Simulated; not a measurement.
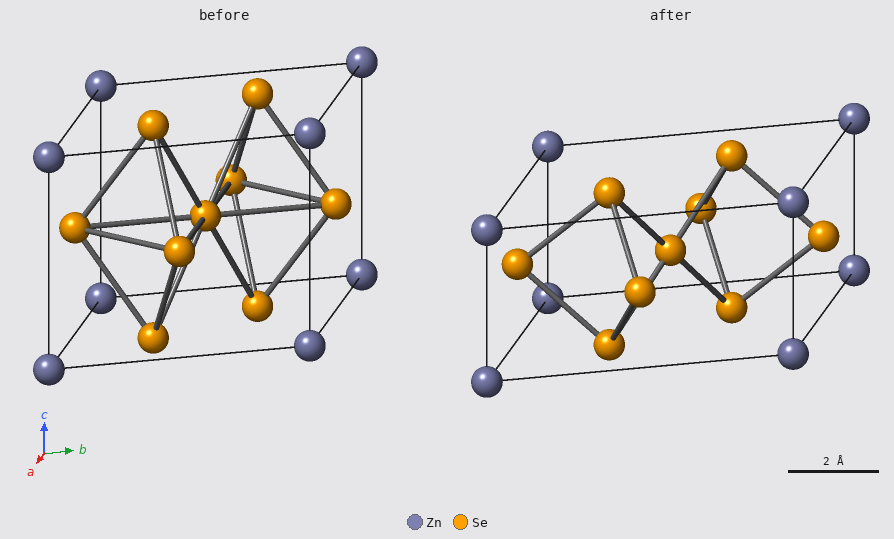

The structure of solid ZnSe₅ (a generated structure, set up in P6/mmm) (coarse preliminary run) before (left) and after (right) a relaxation, at one scale.

A ball-and-stick model of the cell of the calculation, seen slightly off an axis.

Level of theory: DFT PBE, scalar-relativistic, plane waves, PAW.

Input
```yaml
crystal:
  lattice:
    - [6.19404233, 0.0, 0.0]
    - [-3.09702117, 5.36419801, 0.0]
    - [0.0, 0.0, 4.9348841]
  atoms:
    - { symbol: Zn, position: [0.0, 0.0, 0.0] }
    - { symbol: Se, position: [0.5, 0.0, 0.5] }
    - { symbol: Se, position: [0.5, 0.5, 0.5] }
    - { symbol: Se, position: [0.0, 0.5, 0.5] }
    - { symbol: Se, position: [0.33333333, 0.66666667, 0.0] }
    - { symbol: Se, position: [0.66666667, 0.33333333, 0.0] }
basis:
  ecutwfc: 420
kpoints:
  mp_grid: { grid: [3, 3, 4] }
hamiltonian:
  xc: pbe
scf:
  occupations: { method: gaussian, width: 0.1 }
  lower_state_search: "off"
output:
  forces: true
  stress: true
  eigenvalues: true
relax:
  adjacent_minimum: "off"
  f_tol: 0.04
  max_steps: 70
  cell: { stress_tol: 0.4 }
```

Run as
```bash
dft run input.yaml --threads 1 --pin off --max-ram 2560MiB --backend cpu --events-out ev --progress --plain --runs-dir out
```

**Summarise the run.**

The atoms keep their places relative to the cell (all moves are under 0.005 Å). The drawn cell changes as follows: a = b 6.194 → 7.268 Å (+17.3 %), c 4.935 → 3.527 Å (−28.5 %); the volume changes by −1.6 %. Near-neighbour distances that change, for instance: Se2–Se3 3.097 → 3.634 Å, Se2–Se5 3.047 → 2.741 Å. The space group stays P6/mmm (No. 191). The energy falls by 1.388 eV per cell of the calculation in 11 accepted moves (14 points after the start). All forces vanish by symmetry, so only the cell relaxes. The pressure goes from −5.77 to 0.06 GPa. The line search rejected the trial step at point 9 of the run, counted from 0. At 2 points the geometry stayed and the basis and grid were re-selected for the new cell (energy shift of 27.4 meV per cell of the calculation at most each time).

Cost: a run of the PBE cell relaxation behind this (6 atoms in its input) took 1.8 min of wall time on one thread of Arm Neoverse V1, with a peak memory of 0.45 GiB. The host was shared, so the time is rough. The program was a development build.
